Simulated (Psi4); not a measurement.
# BN: property calculation

- system: BN (boron nitride), multiplicity 3
- method: PBEsol/aug-cc-pVTZ, ROKS, dispersion D3(BJ), DKH2 (Psi4 1.11)

The geometry comes from this level: GFN2-xTB.

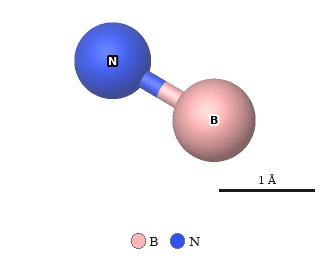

Figure 1. The structure (ball-and-stick view, seen at an oblique angle). Bond lengths as drawn: B–N 1.27 Å.

**Input (bn.in)**
```
memory 1600 MB

molecule system {
  0 3
  B
  N 1 1.26843
  units angstrom
  symmetry c1
}

set globals {
  reference rohf
  scf_type mem_df
  relativistic dkh
  dkh_order 2
}

E, wfn = energy('pbesol-d3bj/aug-cc-pVTZ', return_wfn=True)
oeprop(wfn, 'MULTIPOLE(3)', 'WIBERG_LOWDIN_INDICES')
```

Hardware: 1 thread of Intel Xeon @ 2.50GHz (Skylake/Cascade Lake), 192 GiB of memory available, shared host.

Command:
```bash
psi4 -n 1 bn.in bn.out
```

**The program's output**
```
Psi4 1.11 release

Relativistic analytic gradients are not implemented yet, re-routing to finite differences.

psi4.driver.p4util.exceptions.ValidationError: ROHF reference for DFT is not available.

Printing out the relevant lines from the Psithon --> Python processed input file:
    core.IO.set_default_namespace("system")
    core.set_global_option("REFERENCE", "rohf")
    core.set_global_option("SCF_TYPE", "mem_df")
    core.set_global_option("RELATIVISTIC", "dkh")
    core.set_global_option("DKH_ORDER", 2)
--> E, wfn = energy('pbesol-d3bj/aug-cc-pVTZ', return_wfn=True)
    oeprop(wfn, 'MULTIPOLE(3)', 'WIBERG_LOWDIN_INDICES')

!-------------------------------------------!
!                                           !
!  ROHF reference for DFT is not available. !
!                                           !
!-------------------------------------------!

    Psi4 run time: 0:00:00.08
```

**Outcome**

| quantity | value |
| --- | --- |
| outcome | refused by the program |

**What went wrong**

Some settings of this run were drawn to be unusual or wrong (reference set to ROKS (from UKS)). The program refused the input: “ROHF reference for DFT is not available.”

Cost: the Psi4 run behind this (2 atoms in its input) lasted 1.8 s of wall time on one thread of Intel Xeon Platinum 8259CL (Skylake/Cascade Lake). The machine was shared, so the time is rough.
